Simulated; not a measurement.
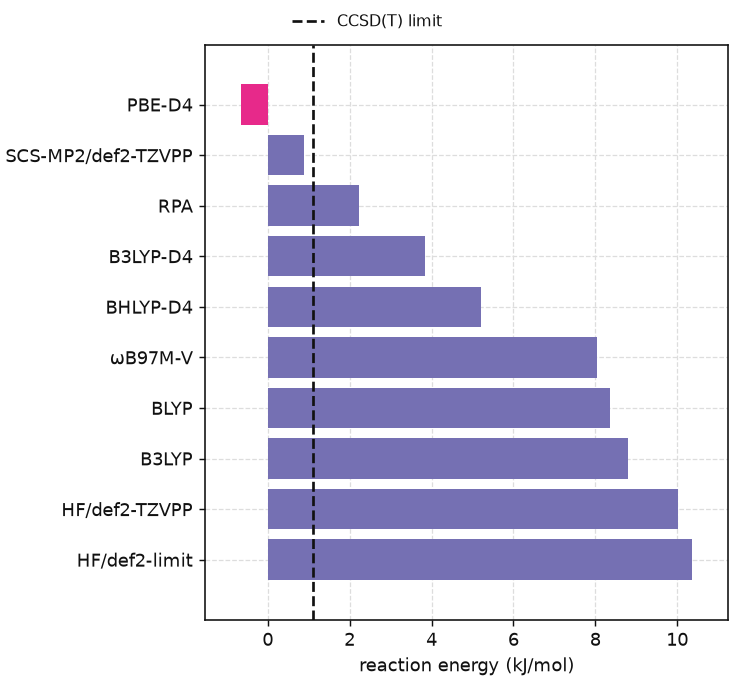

Electronic reaction energy of CH₅BFN (NBCF) + PH₃S (PS) → BPNH₅S (NBPS) + CH₃F (CF) (SMILES in brackets) at several levels (functionals in def2-TZVPP unless a basis is named), isolated molecules at PBE0-D4 triple-zeta geometries, minima by their frequencies, no zero-point or thermal terms. The line is frozen-core CCSD(T) at the basis limit (MP2 extrapolated from triple and quadruple zeta, plus CCSD(T) less MP2 in a smaller set). RPA holds a correlation term that converges slowly with the basis, so part of the distance to the limit is basis error. No dispersion term is added to BLYP and B3LYP. The distance of SCS-MP2/def2-TZVPP to the limit includes basis error.

**Which level comes closest to the line (CCSD(T) limit), and which misses most?**

Closest SCS-MP2/def2-TZVPP (0.9 kJ/mol), against 1.1 kJ/mol; farthest HF/def2-limit (10.4 kJ/mol).

**Give the values.**

```
             level  kJ/mol  less CCSD(T) limit
            PBE-D4    −0.6                −1.7
SCS-MP2/def2-TZVPP     0.9                −0.2
               RPA     2.2                 1.1
          B3LYP-D4     3.8                 2.8
          BHLYP-D4     5.2                 4.1
           ωB97M-V     8.0                 6.9
              BLYP     8.4                 7.3
             B3LYP     8.8                 7.7
     HF/def2-TZVPP    10.0                 8.9
     HF/def2-limit    10.4                 9.3
     CCSD(T) limit     1.1                 0.0
```

Caveats: one conformer of each flexible molecule.
